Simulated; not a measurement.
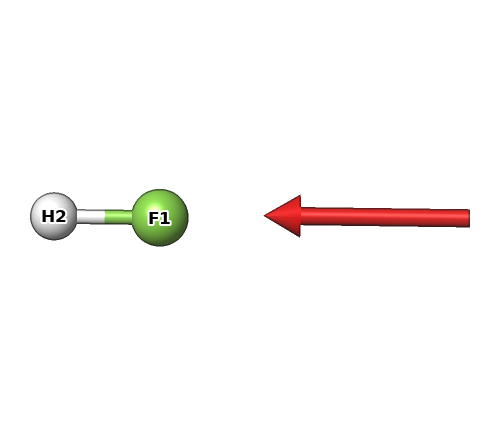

The arrow beside the molecule shows the direction of the dipole moment, from the negative to the positive end (its length means nothing). Computed geometry: PBE0-D4/def2-TZVP optimisation. No frequency run is at hand to confirm it as a minimum. Properties computed with RKS PBE0-D4/def2-TZVP.

Question: Estimate the dipole moment.

Answer: 1.93 D; it points from the side of F1 to the side of H2 (the outermost atoms at the two ends).

Cost: the PBE0-D4/def2-TZVP relaxation behind this (2 atoms in its input) needed 0.5 s of wall time on 2 threads (processor not recorded). The program was a development build.
